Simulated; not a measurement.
**Run report: SiNH5, molecular dynamics (part 1 of 5)**

The run: molecular dynamics of SiNH5. Method and program: RKS PBE0/def2-SVP.

It belongs to a series of runs on one base structure; here: dynamics from the highest image of the converged band. Figures and captions count atoms from 1; the log counts them from 0 in places.

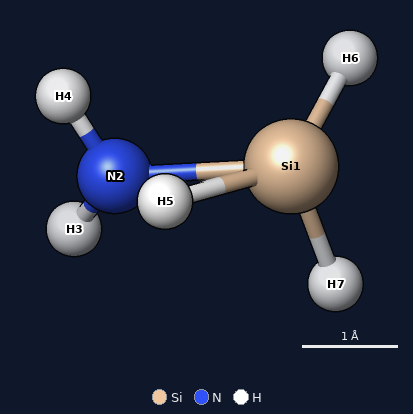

Fig. 1: The starting structure (ball-and-stick view, seen at a tilt; atoms are numbered from 1 in the order of the input).

The input:
```yaml
crystal:
  periodic: [false, false, false]
  atoms:
    - { symbol: Si, position_ang: [0.286922, 0.116245, -0.225371] }
    - { symbol: "N", position_ang: [0.957504, -0.090352, 1.542727] }
    - { symbol: H, position_ang: [0.520088, -0.630163, 2.292799] }
    - { symbol: H, position_ang: [1.486162, 0.695866, 1.912933] }
    - { symbol: H, position_ang: [1.685963, -0.39743, 0.410498] }
    - { symbol: H, position_ang: [-0.590486, 1.344181, -0.29027] }
    - { symbol: H, position_ang: [-0.672556, -1.038347, -0.257317] }
basis:
  gaussian: { orbitals: def2-SVP }
hamiltonian:
  xc: pbe0
md:
  timestep: 0.5
  n_steps: 200
  ensemble: nve
  temperature: 300.0
  initial_velocities: maxwell_boltzmann
  seed: 8557
```

Machine: 1 thread of AMD EPYC (Zen 5), 32 GiB of memory available, shared host.

Run as:
```bash
dft run input.yaml --threads 1 --pin off --max-ram 2048MiB --backend cpu --events-out ev --progress --plain --runs-dir out
```

Output:
```
Engine: dft, x86_64-unknown-linux-gnu
Functional definition: PBE0
  parameter a = 0.25
  parameter kappa = 0.804
  parameter beta = 0.06672455060314922
  exchange = (1 - a)*pbe_x(kappa = kappa, mu = beta*pi^2/3) + a*exact_x
  correlation = pbe_c(beta = beta)
608 factors; integrals over basis functions are off by at most 3.3e-4 eV
mean field evaluation 1: about -9433.1601 eV, gradient 4.6e1 eV
mean field evaluation 2: about -9421.7614 eV, gradient 7.9e1 eV
mean field evaluation 4: about -9437.5467 eV, gradient 2.7e0 eV
mean field evaluation 8: about -9437.5751 eV, gradient 8.4e-2 eV
mean field -9437.57511038 eV, -346.8244882885 hartree, gradient 2.1e-5 eV, S^2 0.000000; 0 other end points of the search recorded, 0 dependent functions left out
the calculation of the forces begins
reference -9437.57513356 eV, -346.8244891402 hartree; 13, 13 occupied and 44, 44 virtual orbitals, 608 factors
md step     0: t =     0.00 fs  T =   300.0 K  F+E_penalty+E_count = -9437.57511038 eV  E_kin = 0.193890 eV  conserved = -9437.38122039 eV  (23 SCF iters)
these checks for a lower state are left out or cut short: starts, cluster_reference, orbital_swaps, neighbouring_geometries, increment
608 factors; integrals over basis functions are off by at most 3.3e-4 eV
mean field evaluation 16: about -9437.5655 eV, gradient 9.3e-1 eV
mean field -9437.56774880 eV, -346.8242177552 hartree, gradient 2.3e-5 eV, S^2 0.000000; 0 other end points of the search recorded, 0 dependent functions left out
the calculation of the forces begins
reference -9437.56777188 eV, -346.8242186034 hartree; 13, 13 occupied and 44, 44 virtual orbitals, 608 factors
md step     1: t =     0.50 fs  T =   288.8 K  F+E_penalty+E_count = -9437.56774880 eV  E_kin = 0.186629 eV  conserved = -9437.38112024 eV  (22 SCF iters)
[... from here on the SCF iterations and repeated set-up lines of each step are left out, up to the last step ...]
md step     2: t =     1.00 fs  T =   259.2 K  F+E_penalty+E_count = -9437.54812811 eV  E_kin = 0.167516 eV  conserved = -9437.38061241 eV  (23 SCF iters)
md step     3: t =     1.50 fs  T =   223.6 K  F+E_penalty+E_count = -9437.52443031 eV  E_kin = 0.144512 eV  conserved = -9437.37991853 eV  (22 SCF iters)
md step     4: t =     2.00 fs  T =   198.0 K  F+E_penalty+E_count = -9437.50739662 eV  E_kin = 0.127935 eV  conserved = -9437.37946119 eV  (22 SCF iters)
md step     5: t =     2.50 fs  T =   192.6 K  F+E_penalty+E_count = -9437.50399855 eV  E_kin = 0.124452 eV  conserved = -9437.37954677 eV  (24 SCF iters)
md step     6: t =     3.00 fs  T =   205.6 K  F+E_penalty+E_count = -9437.51296109 eV  E_kin = 0.132877 eV  conserved = -9437.38008451 eV  (23 SCF iters)
md step     7: t =     3.50 fs  T =   225.0 K  F+E_penalty+E_count = -9437.52607818 eV  E_kin = 0.145402 eV  conserved = -9437.38067649 eV  (23 SCF iters)
md step     8: t =     4.00 fs  T =   236.9 K  F+E_penalty+E_count = -9437.53406310 eV  E_kin = 0.153096 eV  conserved = -9437.38096708 eV  (22 SCF iters)
md step     9: t =     4.50 fs  T =   233.9 K  F+E_penalty+E_count = -9437.53199718 eV  E_kin = 0.151138 eV  conserved = -9437.38085872 eV  (22 SCF iters)
md step    10: t =     5.00 fs  T =   217.5 K  F+E_penalty+E_count = -9437.52106975 eV  E_kin = 0.140599 eV  conserved = -9437.38047096 eV  (22 SCF iters)
md step    11: t =     5.50 fs  T =   196.5 K  F+E_penalty+E_count = -9437.50697060 eV  E_kin = 0.126977 eV  conserved = -9437.37999351 eV  (22 SCF iters)
md step    12: t =     6.00 fs  T =   181.7 K  F+E_penalty+E_count = -9437.49702007 eV  E_kin = 0.117437 eV  conserved = -9437.37958298 eV  (23 SCF iters)
md step    13: t =     6.50 fs  T =   183.1 K  F+E_penalty+E_count = -9437.49765357 eV  E_kin = 0.118320 eV  conserved = -9437.37933339 eV  (23 SCF iters)
md step    14: t =     7.00 fs  T =   206.7 K  F+E_penalty+E_count = -9437.51284214 eV  E_kin = 0.133560 eV  conserved = -9437.37928245 eV  (23 SCF iters)
md step    15: t =     7.50 fs  T =   253.8 K  F+E_penalty+E_count = -9437.54343149 eV  E_kin = 0.164008 eV  conserved = -9437.37942333 eV  (23 SCF iters)
md step    16: t =     8.00 fs  T =   321.1 K  F+E_penalty+E_count = -9437.58725980 eV  E_kin = 0.207554 eV  conserved = -9437.37970595 eV  (22 SCF iters)
md step    17: t =     8.50 fs  T =   402.3 K  F+E_penalty+E_count = -9437.64003629 eV  E_kin = 0.260010 eV  conserved = -9437.38002588 eV  (23 SCF iters)
md step    18: t =     9.00 fs  T =   490.3 K  F+E_penalty+E_count = -9437.69709172 eV  E_kin = 0.316870 eV  conserved = -9437.38022192 eV  (22 SCF iters)
md step    19: t =     9.50 fs  T =   581.5 K  F+E_penalty+E_count = -9437.75596824 eV  E_kin = 0.375856 eV  conserved = -9437.38011252 eV  (23 SCF iters)
md step    20: t =    10.00 fs  T =   680.1 K  F+E_penalty+E_count = -9437.81917395 eV  E_kin = 0.439569 eV  conserved = -9437.37960486 eV  (23 SCF iters)
md step    21: t =    10.50 fs  T =   799.2 K  F+E_penalty+E_count = -9437.89538133 eV  E_kin = 0.516538 eV  conserved = -9437.37884354 eV  (22 SCF iters)
md step    22: t =    11.00 fs  T =   957.4 K  F+E_penalty+E_count = -9437.99699145 eV  E_kin = 0.618757 eV  conserved = -9437.37823408 eV  (22 SCF iters)
md step    23: t =    11.50 fs  T =  1169.4 K  F+E_penalty+E_count = -9438.13398840 eV  E_kin = 0.755793 eV  conserved = -9437.37819576 eV  (23 SCF iters)
md step    24: t =    12.00 fs  T =  1437.4 K  F+E_penalty+E_count = -9438.30779661 eV  E_kin = 0.928984 eV  conserved = -9437.37881259 eV  (22 SCF iters)
md step    25: t =    12.50 fs  T =  1748.9 K  F+E_penalty+E_count = -9438.51006694 eV  E_kin = 1.130289 eV  conserved = -9437.37977772 eV  (22 SCF iters)
md step    26: t =    13.00 fs  T =  2083.4 K  F+E_penalty+E_count = -9438.72717358 eV  E_kin = 1.346482 eV  conserved = -9437.38069203 eV  (22 SCF iters)
md step    27: t =    13.50 fs  T =  2421.3 K  F+E_penalty+E_count = -9438.94621221 eV  E_kin = 1.564858 eV  conserved = -9437.38135397 eV  (21 SCF iters)
md step    28: t =    14.00 fs  T =  2748.6 K  F+E_penalty+E_count = -9439.15821736 eV  E_kin = 1.776427 eV  conserved = -9437.38179062 eV  (21 SCF iters)
md step    29: t =    14.50 fs  T =  3057.1 K  F+E_penalty+E_count = -9439.35791289 eV  E_kin = 1.975791 eV  conserved = -9437.38212159 eV  (21 SCF iters)
md step    30: t =    15.00 fs  T =  3341.2 K  F+E_penalty+E_count = -9439.54184218 eV  E_kin = 2.159396 eV  conserved = -9437.38244624 eV  (21 SCF iters)
md step    31: t =    15.50 fs  T =  3595.6 K  F+E_penalty+E_count = -9439.70666019 eV  E_kin = 2.323854 eV  conserved = -9437.38280661 eV  (21 SCF iters)
md step    32: t =    16.00 fs  T =  3814.1 K  F+E_penalty+E_count = -9439.84827799 eV  E_kin = 2.465077 eV  conserved = -9437.38320091 eV  (21 SCF iters)
md step    33: t =    16.50 fs  T =  3989.1 K  F+E_penalty+E_count = -9439.96175805 eV  E_kin = 2.578156 eV  conserved = -9437.38360239 eV  (21 SCF iters)
md step    34: t =    17.00 fs  T =  4112.2 K  F+E_penalty+E_count = -9440.04167213 eV  E_kin = 2.657699 eV  conserved = -9437.38397296 eV  (21 SCF iters)
md step    35: t =    17.50 fs  T =  4175.3 K  F+E_penalty+E_count = -9440.08276238 eV  E_kin = 2.698511 eV  conserved = -9437.38425093 eV  (21 SCF iters)
md step    36: t =    18.00 fs  T =  4172.5 K  F+E_penalty+E_count = -9440.08103866 eV  E_kin = 2.696706 eV  conserved = -9437.38433299 eV  (22 SCF iters)
md step    37: t =    18.50 fs  T =  4102.5 K  F+E_penalty+E_count = -9440.03550453 eV  E_kin = 2.651419 eV  conserved = -9437.38408538 eV  (22 SCF iters)
md step    38: t =    19.00 fs  T =  3971.6 K  F+E_penalty+E_count = -9439.95024058 eV  E_kin = 2.566821 eV  conserved = -9437.38342003 eV  (22 SCF iters)
md step    39: t =    19.50 fs  T =  3795.7 K  F+E_penalty+E_count = -9439.83558930 eV  E_kin = 2.453155 eV  conserved = -9437.38243397 eV  (22 SCF iters)
md step    40: t =    20.00 fs  T =  3597.4 K  F+E_penalty+E_count = -9439.70646247 eV  E_kin = 2.324991 eV  conserved = -9437.38147150 eV  (21 SCF iters)
md step    41: t =    20.50 fs  T =  3398.0 K  F+E_penalty+E_count = -9439.57706148 eV  E_kin = 2.196112 eV  conserved = -9437.38094948 eV  (21 SCF iters)
md step    42: t =    21.00 fs  T =  3208.6 K  F+E_penalty+E_count = -9439.45475631 eV  E_kin = 2.073743 eV  conserved = -9437.38101376 eV  (22 SCF iters)
md step    43: t =    21.50 fs  T =  3027.4 K  F+E_penalty+E_count = -9439.33801757 eV  E_kin = 1.956618 eV  conserved = -9437.38139929 eV  (22 SCF iters)
md step    44: t =    22.00 fs  T =  2844.9 K  F+E_penalty+E_count = -9439.22031658 eV  E_kin = 1.838638 eV  conserved = -9437.38167888 eV  (22 SCF iters)
md step    45: t =    22.50 fs  T =  2653.4 K  F+E_penalty+E_count = -9439.09652331 eV  E_kin = 1.714924 eV  conserved = -9437.38159892 eV  (22 SCF iters)
md step    46: t =    23.00 fs  T =  2453.6 K  F+E_penalty+E_count = -9438.96691899 eV  E_kin = 1.585736 eV  conserved = -9437.38118296 eV  (22 SCF iters)
md step    47: t =    23.50 fs  T =  2253.6 K  F+E_penalty+E_count = -9438.83710066 eV  E_kin = 1.456486 eV  conserved = -9437.38061472 eV  (22 SCF iters)
md step    48: t =    24.00 fs  T =  2065.9 K  F+E_penalty+E_count = -9438.71530816 eV  E_kin = 1.335221 eV  conserved = -9437.38008749 eV  (22 SCF iters)
md step    49: t =    24.50 fs  T =  1902.6 K  F+E_penalty+E_count = -9438.60940898 eV  E_kin = 1.229680 eV  conserved = -9437.37972870 eV  (22 SCF iters)
md step    50: t =    25.00 fs  T =  1772.0 K  F+E_penalty+E_count = -9438.52480886 eV  E_kin = 1.145219 eV  conserved = -9437.37958959 eV  (22 SCF iters)
md step    51: t =    25.50 fs  T =  1677.0 K  F+E_penalty+E_count = -9438.46352509 eV  E_kin = 1.083855 eV  conserved = -9437.37966969 eV  (22 SCF iters)
md step    52: t =    26.00 fs  T =  1615.7 K  F+E_penalty+E_count = -9438.42414892 eV  E_kin = 1.044216 eV  conserved = -9437.37993275 eV  (22 SCF iters)
md step    53: t =    26.50 fs  T =  1581.6 K  F+E_penalty+E_count = -9438.40246101 eV  E_kin = 1.022156 eV  conserved = -9437.38030510 eV  (22 SCF iters)
md step    54: t =    27.00 fs  T =  1565.9 K  F+E_penalty+E_count = -9438.39270708 eV  E_kin = 1.012045 eV  conserved = -9437.38066163 eV  (22 SCF iters)
md step    55: t =    27.50 fs  T =  1560.9 K  F+E_penalty+E_count = -9438.38965917 eV  E_kin = 1.008822 eV  conserved = -9437.38083711 eV  (22 SCF iters)
md step    56: t =    28.00 fs  T =  1563.5 K  F+E_penalty+E_count = -9438.39116885 eV  E_kin = 1.010462 eV  conserved = -9437.38070727 eV  (22 SCF iters)
md step    57: t =    28.50 fs  T =  1577.5 K  F+E_penalty+E_count = -9438.39989073 eV  E_kin = 1.019555 eV  conserved = -9437.38033599 eV  (22 SCF iters)
md step    58: t =    29.00 fs  T =  1612.2 K  F+E_penalty+E_count = -9438.42205137 eV  E_kin = 1.041997 eV  conserved = -9437.38005454 eV  (22 SCF iters)
md step    59: t =    29.50 fs  T =  1674.3 K  F+E_penalty+E_count = -9438.46235954 eV  E_kin = 1.082075 eV  conserved = -9437.38028428 eV  (22 SCF iters)
md step    60: t =    30.00 fs  T =  1758.7 K  F+E_penalty+E_count = -9438.51783595 eV  E_kin = 1.136664 eV  conserved = -9437.38117188 eV  (22 SCF iters)
md step    61: t =    30.50 fs  T =  1846.4 K  F+E_penalty+E_count = -9438.57577515 eV  E_kin = 1.193345 eV  conserved = -9437.38243044 eV  (21 SCF iters)
md step    62: t =    31.00 fs  T =  1910.1 K  F+E_penalty+E_count = -9438.61805225 eV  E_kin = 1.234470 eV  conserved = -9437.38358255 eV  (21 SCF iters)
md step    63: t =    31.50 fs  T =  1924.9 K  F+E_penalty+E_count = -9438.62836421 eV  E_kin = 1.244073 eV  conserved = -9437.38429135 eV  (22 SCF iters)
md step    64: t =    32.00 fs  T =  1877.2 K  F+E_penalty+E_count = -9438.59762903 eV  E_kin = 1.213205 eV  conserved = -9437.38442372 eV  (21 SCF iters)
md step    65: t =    32.50 fs  T =  1767.6 K  F+E_penalty+E_count = -9438.52628642 eV  E_kin = 1.142370 eV  conserved = -9437.38391679 eV  (21 SCF iters)
md step    66: t =    33.00 fs  T =  1612.9 K  F+E_penalty+E_count = -9438.42515232 eV  E_kin = 1.042446 eV  conserved = -9437.38270659 eV  (21 SCF iters)
md step    67: t =    33.50 fs  T =  1446.5 K  F+E_penalty+E_count = -9438.31574903 eV  E_kin = 0.934869 eV  conserved = -9437.38087975 eV  (22 SCF iters)
md step    68: t =    34.00 fs  T =  1313.9 K  F+E_penalty+E_count = -9438.22808199 eV  E_kin = 0.849158 eV  conserved = -9437.37892434 eV  (22 SCF iters)
md step    69: t =    34.50 fs  T =  1261.0 K  F+E_penalty+E_count = -9438.19272665 eV  E_kin = 0.815015 eV  conserved = -9437.37771142 eV  (22 SCF iters)
md step    70: t =    35.00 fs  T =  1315.1 K  F+E_penalty+E_count = -9438.22794738 eV  E_kin = 0.849947 eV  conserved = -9437.37800043 eV  (22 SCF iters)
md step    71: t =    35.50 fs  T =  1468.8 K  F+E_penalty+E_count = -9438.32905847 eV  E_kin = 0.949268 eV  conserved = -9437.37979019 eV  (22 SCF iters)
md step    72: t =    36.00 fs  T =  1681.3 K  F+E_penalty+E_count = -9438.46886531 eV  E_kin = 1.086651 eV  conserved = -9437.38221415 eV  (22 SCF iters)
md step    73: t =    36.50 fs  T =  1897.4 K  F+E_penalty+E_count = -9438.61041791 eV  E_kin = 1.226285 eV  conserved = -9437.38413290 eV  (22 SCF iters)
md step    74: t =    37.00 fs  T =  2071.6 K  F+E_penalty+E_count = -9438.72372566 eV  E_kin = 1.338873 eV  conserved = -9437.38485219 eV  (22 SCF iters)
md step    75: t =    37.50 fs  T =  2184.4 K  F+E_penalty+E_count = -9438.79618433 eV  E_kin = 1.411767 eV  conserved = -9437.38441737 eV  (22 SCF iters)
md step    76: t =    38.00 fs  T =  2241.7 K  F+E_penalty+E_count = -9438.83221912 eV  E_kin = 1.448787 eV  conserved = -9437.38343175 eV  (22 SCF iters)
md step    77: t =    38.50 fs  T =  2262.2 K  F+E_penalty+E_count = -9438.84466456 eV  E_kin = 1.462076 eV  conserved = -9437.38258893 eV  (22 SCF iters)
md step    78: t =    39.00 fs  T =  2262.8 K  F+E_penalty+E_count = -9438.84465759 eV  E_kin = 1.462426 eV  conserved = -9437.38223146 eV  (21 SCF iters)
md step    79: t =    39.50 fs  T =  2250.3 K  F+E_penalty+E_count = -9438.83658410 eV  E_kin = 1.454358 eV  conserved = -9437.38222569 eV  (21 SCF iters)
md step    80: t =    40.00 fs  T =  2224.4 K  F+E_penalty+E_count = -9438.81986312 eV  E_kin = 1.437623 eV  conserved = -9437.38223986 eV  (22 SCF iters)
md step    81: t =    40.50 fs  T =  2184.3 K  F+E_penalty+E_count = -9438.79376828 eV  E_kin = 1.411699 eV  conserved = -9437.38206926 eV  (22 SCF iters)
md step    82: t =    41.00 fs  T =  2133.5 K  F+E_penalty+E_count = -9438.76059640 eV  E_kin = 1.378882 eV  conserved = -9437.38171485 eV  (22 SCF iters)
md step    83: t =    41.50 fs  T =  2080.3 K  F+E_penalty+E_count = -9438.72578618 eV  E_kin = 1.344514 eV  conserved = -9437.38127229 eV  (22 SCF iters)
md step    84: t =    42.00 fs  T =  2035.7 K  F+E_penalty+E_count = -9438.69649057 eV  E_kin = 1.315684 eV  conserved = -9437.38080699 eV  (24 SCF iters)
md step    85: t =    42.50 fs  T =  2011.5 K  F+E_penalty+E_count = -9438.68039659 eV  E_kin = 1.300057 eV  conserved = -9437.38033973 eV  (22 SCF iters)
md step    86: t =    43.00 fs  T =  2019.5 K  F+E_penalty+E_count = -9438.68513678 eV  E_kin = 1.305227 eV  conserved = -9437.37990997 eV  (22 SCF iters)
md step    87: t =    43.50 fs  T =  2070.0 K  F+E_penalty+E_count = -9438.71748608 eV  E_kin = 1.337857 eV  conserved = -9437.37962884 eV  (22 SCF iters)
md step    88: t =    44.00 fs  T =  2169.3 K  F+E_penalty+E_count = -9438.78167434 eV  E_kin = 1.402028 eV  conserved = -9437.37964641 eV  (22 SCF iters)
md step    89: t =    44.50 fs  T =  2316.7 K  F+E_penalty+E_count = -9438.87731087 eV  E_kin = 1.497271 eV  conserved = -9437.38003974 eV  (21 SCF iters)
md step    90: t =    45.00 fs  T =  2503.1 K  F+E_penalty+E_count = -9438.99846009 eV  E_kin = 1.617744 eV  conserved = -9437.38071596 eV  (22 SCF iters)
md step    91: t =    45.50 fs  T =  2713.5 K  F+E_penalty+E_count = -9439.13518027 eV  E_kin = 1.753756 eV  conserved = -9437.38142394 eV  (22 SCF iters)
md step    92: t =    46.00 fs  T =  2932.6 K  F+E_penalty+E_count = -9439.27724445 eV  E_kin = 1.895340 eV  conserved = -9437.38190448 eV  (22 SCF iters)
md step    93: t =    46.50 fs  T =  3149.8 K  F+E_penalty+E_count = -9439.41780981 eV  E_kin = 2.035714 eV  conserved = -9437.38209616 eV  (22 SCF iters)
md step    94: t =    47.00 fs  T =  3360.5 K  F+E_penalty+E_count = -9439.55410598 eV  E_kin = 2.171879 eV  conserved = -9437.38222664 eV  (22 SCF iters)
md step    95: t =    47.50 fs  T =  3560.8 K  F+E_penalty+E_count = -9439.68399386 eV  E_kin = 2.301342 eV  conserved = -9437.38265189 eV  (22 SCF iters)
md step    96: t =    48.00 fs  T =  3740.2 K  F+E_penalty+E_count = -9439.80084596 eV  E_kin = 2.417309 eV  conserved = -9437.38353722 eV  (21 SCF iters)
md step    97: t =    48.50 fs  T =  3878.4 K  F+E_penalty+E_count = -9439.89128547 eV  E_kin = 2.506584 eV  conserved = -9437.38470156 eV  (21 SCF iters)
md step    98: t =    49.00 fs  T =  3949.0 K  F+E_penalty+E_count = -9439.93798856 eV  E_kin = 2.552213 eV  conserved = -9437.38577519 eV  (21 SCF iters)
md step    99: t =    49.50 fs  T =  3928.3 K  F+E_penalty+E_count = -9439.92532606 eV  E_kin = 2.538879 eV  conserved = -9437.38644694 eV  (21 SCF iters)
md step   100: t =    50.00 fs  T =  3802.8 K  F+E_penalty+E_count = -9439.84428385 eV  E_kin = 2.457769 eV  conserved = -9437.38651487 eV  (22 SCF iters)
md step   101: t =    50.50 fs  T =  3573.9 K  F+E_penalty+E_count = -9439.69564886 eV  E_kin = 2.309844 eV  conserved = -9437.38580516 eV  (22 SCF iters)
md step   102: t =    51.00 fs  T =  3262.1 K  F+E_penalty+E_count = -9439.49245003 eV  E_kin = 2.108275 eV  conserved = -9437.38417482 eV  (22 SCF iters)
md step   103: t =    51.50 fs  T =  2908.4 K  F+E_penalty+E_count = -9439.26143570 eV  E_kin = 1.879673 eV  conserved = -9437.38176254 eV  (22 SCF iters)
md step   104: t =    52.00 fs  T =  2570.0 K  F+E_penalty+E_count = -9439.04026990 eV  E_kin = 1.661019 eV  conserved = -9437.37925120 eV  (22 SCF iters)
md step   105: t =    52.50 fs  T =  2304.6 K  F+E_penalty+E_count = -9438.86714439 eV  E_kin = 1.489449 eV  conserved = -9437.37769497 eV  (22 SCF iters)
md step   106: t =    53.00 fs  T =  2147.2 K  F+E_penalty+E_count = -9438.76553202 eV  E_kin = 1.387711 eV  conserved = -9437.37782102 eV  (21 SCF iters)
md step   107: t =    53.50 fs  T =  2095.6 K  F+E_penalty+E_count = -9438.73381345 eV  E_kin = 1.354395 eV  conserved = -9437.37941873 eV  (22 SCF iters)
md step   108: t =    54.00 fs  T =  2114.5 K  F+E_penalty+E_count = -9438.74813633 eV  E_kin = 1.366631 eV  conserved = -9437.38150583 eV  (22 SCF iters)
md step   109: t =    54.50 fs  T =  2155.9 K  F+E_penalty+E_count = -9438.77641289 eV  E_kin = 1.393343 eV  conserved = -9437.38307000 eV  (22 SCF iters)
md step   110: t =    55.00 fs  T =  2181.1 K  F+E_penalty+E_count = -9438.79325983 eV  E_kin = 1.409615 eV  conserved = -9437.38364473 eV  (22 SCF iters)
md step   111: t =    55.50 fs  T =  2172.4 K  F+E_penalty+E_count = -9438.78743046 eV  E_kin = 1.404046 eV  conserved = -9437.38338471 eV  (22 SCF iters)
md step   112: t =    56.00 fs  T =  2131.1 K  F+E_penalty+E_count = -9438.76012267 eV  E_kin = 1.377315 eV  conserved = -9437.38280719 eV  (21 SCF iters)
md step   113: t =    56.50 fs  T =  2066.0 K  F+E_penalty+E_count = -9438.71768469 eV  E_kin = 1.335259 eV  conserved = -9437.38242564 eV  (21 SCF iters)
md step   114: t =    57.00 fs  T =  1983.2 K  F+E_penalty+E_count = -9438.66416475 eV  E_kin = 1.281725 eV  conserved = -9437.38244008 eV  (21 SCF iters)
```

Run time: the PBE0/def2-SVP dynamics run behind this (7 atoms in its input) took 1.8 min on one thread of AMD EPYC 9R45 (Zen 5). The machine was shared with other jobs. The program was a development build.
